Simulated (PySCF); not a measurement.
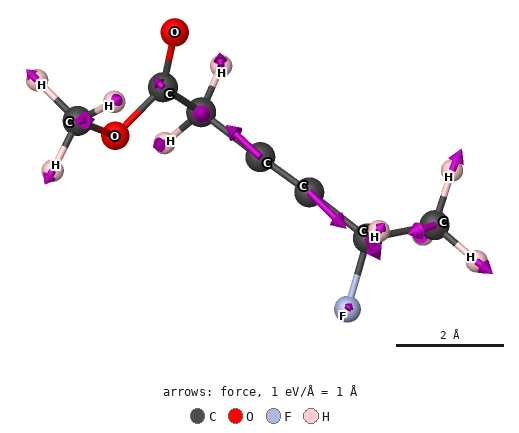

Starting geometry of C7H9FO2 with the computed forces as purple arrows. A ball-and-stick model, seen from a free direction.

The start comes from GFN2-xTB.

These are results of PBE0-D3(BJ)/def2-SVP geometry optimisation, gas phase in PySCF, not measurements. 

What follows when this structure is relaxed?

It isn't relaxed: the largest force vector, on a C atom, is 1.02 eV/Å. The final displacements have little in common with the starting forces (cosine between the two patterns 0.01). The atom that moves furthest after the best rigid fit is an O atom (1.09 Å). Largest moves by element: O 1.09 Å, H 0.75 Å, F 0.51 Å, C 0.29 Å. Some distances before and after: C–H 1.091 → 1.105 Å, C–C 1.199 → 1.211 Å, C–C 1.453 → 1.463 Å, C–F 1.389 → 1.382 Å. Among the angles between lasting bonds that change: C–C–C 107.9° → 116.1°, H–C–H 110.6° → 106.3°, C–C–H 109.6° → 106.5°. Among other motions, groups turn about C–C by about 50°. Over 26 geometry steps the energy falls by 7.88 kJ/mol.

The PBE0-D3(BJ)/def2-SVP geometry optimisation behind this (19 atoms in its input) took 10 min on one thread (processor not recorded).
